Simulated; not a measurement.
# HfN/SiC/Hf: predicting the conductance of a thicker barrier

Set-up. Plane waves with PAW datasets, PBE. Interfaces are relaxed in a short slab (with D3(BJ) where the barrier is layered), set between ideal electrode layers that go on as semi-infinite leads, and the zero-bias conductance G at 300 K comes from T(E) on a typed mesh. The error is the largest of the program's estimates from energy step, mesh, the leads' potential steps and neutrality; its separate bound for narrow resonances between the energies solved isn't counted and can be far larger. The lower electrode is HfN (rock salt 111), the upper Hf (hcp 0001) and the barrier SiC (wurtzite 0001), on a net of side 3.09 Å; d is the distance between the electrodes' last planes.

Runs in hand:

```tsv
planes in the barrier	d (Å)	G (S/m²)	error (%)	lead step (meV)
4	8.25	4.00e13	33	29
8	13.33	3.57e12	43	29
```

**Question.** A further run has 12 planes, d = 18.40 Å. Fit G ∝ exp(−βd) to the rows shown and predict its conductance.

Working: Through two points, β = ln(4.00e13 / 3.57e12) / (13.33 − 8.25) = 2.42 / 5.08 = 0.476 Å⁻¹. From the last point shown, G = 3.57e12 × exp(−0.476 × 5.07) = 3.20e11 S/m².

What the calculation gave: The run gave 2.25e11 S/m², with an error estimate of 32 % and a lead step of 29 meV. The prediction is 1.42 times that, too high by 42 %. That lies within the runs' own error estimates, carried through the fit.

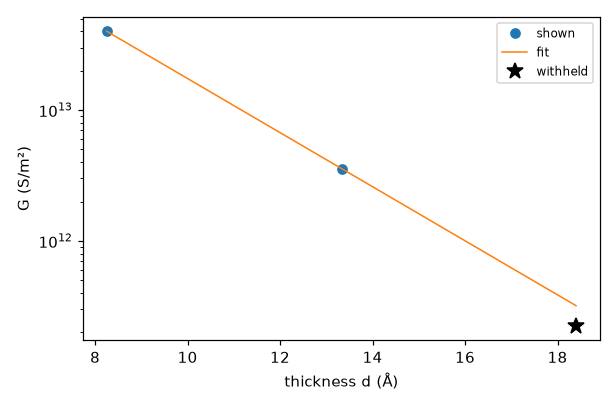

Fit and withheld run.

Caveats: The interfaces are ideal, one cell wide, strained to a common net and relaxed from one registry with their symmetry kept. PBE's gaps are too small, so true decay constants are likely larger where the Fermi level lies deep in a gap. No spin-orbit coupling, phonons, disorder or image charges enter. The rows shown are chosen by tests on error estimates (under 100 to 120 %), lead steps (under 150 meV, though the program warns over 25), intact interfaces and, for fits, a steady trend in the rows shown; the data set holds 414 series of this kind, and not all pass.

Wall times in the study that this comes from, which may hold more runs than are used here (PBE, cutoff 420 eV), all on 4 threads of Arm Neoverse V2, shared host:

| run | formula | atoms | k-mesh | wall time |
| --- | --- | --- | --- | --- |
| cell relaxation | HfN | 6 | 12×12×4 | 18 s |
| cell relaxation | Hf | 2 | 12×12×6 | 3.8 s |
| relaxation of atoms | Hf3Si2C2N | 16 | 8×8×1 | 66 s |
| SCF and transmission | Hf19Si2C2N7 | 30 | 12×12×1 | 5.1 min |
| SCF and transmission | Hf19Si4C4N7 | 34 | 12×12×1 | 6.6 min |
| SCF and transmission | Hf19Si6C6N7 | 38 | 12×12×1 | 7.7 min |

[Logs are printed without paths, hosts, clocks, repeated set-up lines and the standing remarks that a program may print on its own settings, such as how far it seeks lower states.]
